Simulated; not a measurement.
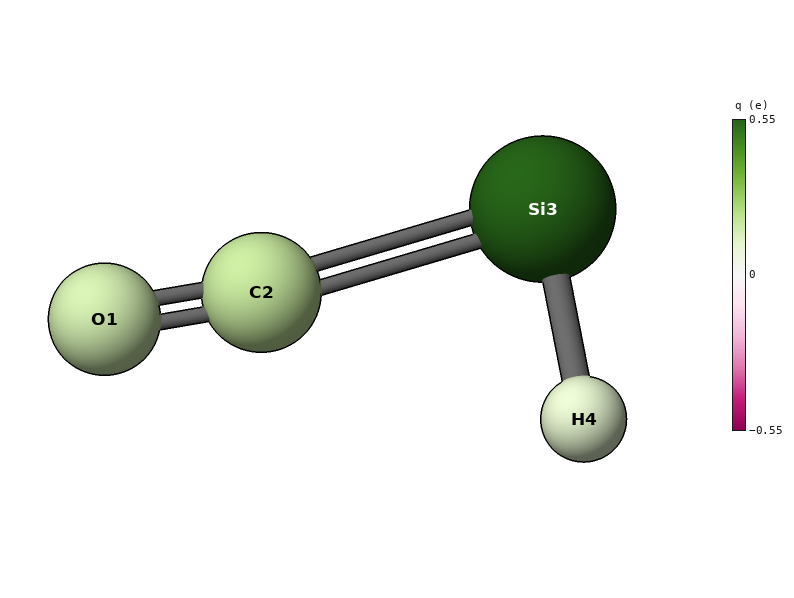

Atoms are coloured by their Mulliken charges. State: charge +1, singlet. Computed geometry: PBE0-D4/def2-TZVP optimisation. No frequency run is at hand to confirm it as a minimum. Level of theory: RKS PBE0-D4/def2-TZVP.

Q: Which atom carries the highest charge (most positive or least negative)?

A: Si3 (0.55 e).

Q: And the lowest?

A: H4 (0.11 e).

Give the Mulliken charges atom by atom.

```tsv
atom	value (e)
O1	0.16
C2	0.18
Si3	0.55
H4	0.11
```

Mulliken values depend strongly on the basis set and can even reverse the polarity of a bond.

The PBE0-D4/def2-TZVP relaxation behind this (4 atoms in its input) took 14 s of wall time on 2 threads of Arm Neoverse V1. The host was shared with other jobs. The program was a development build.
